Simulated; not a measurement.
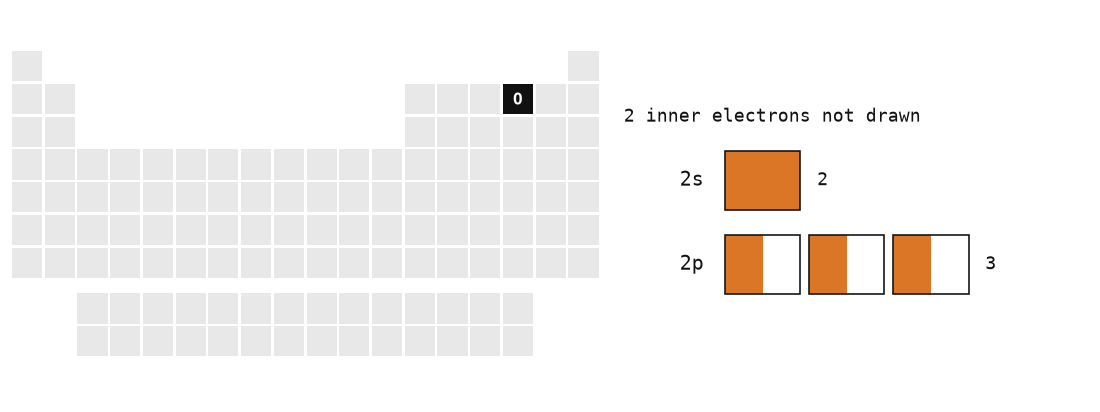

**Figure 1.** Left, the place of oxygen in the periodic table; right, the outer shells as the input fills them: a box for each of the 2l + 1 orbitals, shaded by the share of the shell that is filled, with the electron count at the right.

O⁺: atomic calculation

The oxygen ion O⁺ in the configuration [He] 2s2 2p3 (open shells shared over both j by 2j + 1). The speed of light is set to 205.554 atomic units. Computed at this level: Dirac Kohn-Sham, BLYP, spin-unpolarised, spherical densities, point nucleus (the in-house radial solver).

The input:
```
Z 8
configuration [He] 2s2 2p3
relativity Dirac
functional b88,lyp
spin unpolarised
j_filling average
nucleus point
c 205.554
```

Energies in input and log are in hartree, lengths in bohr.

The program's output:
```
1s1/2   1   2.0000         -19.62720652
2s1/2   1   2.0000          -1.45156144
2p1/2   1   1.0000          -0.89934526
2p3/2   1   2.0000          -0.89861719
Etot -74.445004105652
Ekin 74.32073935531655
Encl -172.64893763155186
Eh 31.792161767447944
Exc -7.9089675968646365
err 5.639502914179222e-10
it 14
```

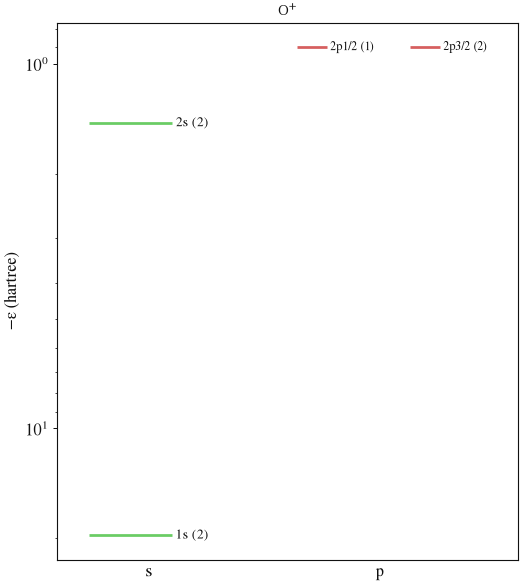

**Figure 2.** All occupied levels, on a logarithmic scale of binding energy, are drawn by angular momentum (occupations in brackets, the lower j at the left of each column). The highest occupied level is 2p3/2 at −0.899 hartree. The highest 3 occupied levels, from the top down, are 2p3/2 (−0.899 hartree), 2p1/2 (−0.899 hartree), 2s (−1.45 hartree). Spin-orbit splittings: 2p 0.000728 hartree.

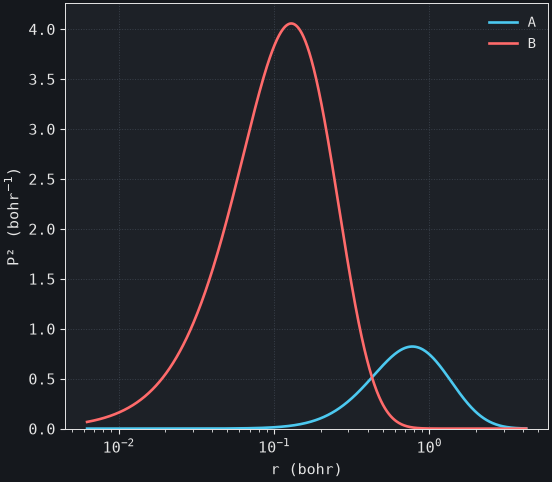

**Figure 3.** The radial probability densities P² (large components) of 1s and 2p1/2. A is 2p1/2; B is 1s. 1s: outer maximum at 0.129 bohr, ⟨r⟩ = 0.200 bohr, 0 nodes, eigenvalue −534.1 eV; 2p1/2: outer maximum at 0.776 bohr, ⟨r⟩ = 1.11 bohr, 0 nodes, eigenvalue −24.5 eV.

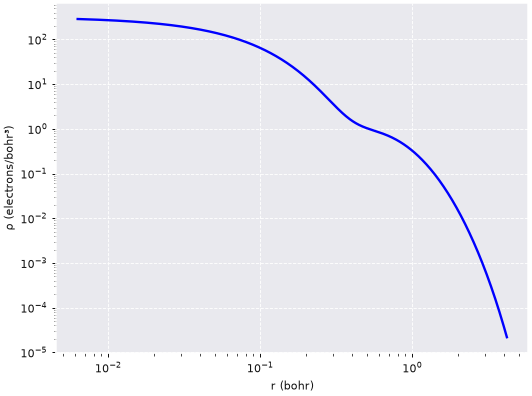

**Figure 4.** The electron density ρ(r) on a logarithmic scale. The density falls from 290 electrons/bohr³ at the inner end (r = 0.0063 bohr) to 0.001 at r = 2.89 bohr, a common measure of the size of an atom or ion. The steps in the slope mark the shells; the radial density has its minima at 0.42 bohr.

Results in brief:

- outcome: converged
- total energy: −74.445004 hartree
- kinetic energy: 74.320739 hartree
- electron–nucleus energy: −172.648938 hartree
- Hartree energy: 31.792162 hartree
- exchange–correlation energy: −7.908968 hartree
- radius at density 0.001 e/bohr³: 2.89 bohr
- SCF iterations: 14
- hardware: 1 CPU thread, shared host

Notes:

The speed of light is 1.5 times its true value, so the relativistic shifts and splittings are not those of the real element.

Run time: the run behind this took 0.05 s of wall time on one thread (processor not recorded).
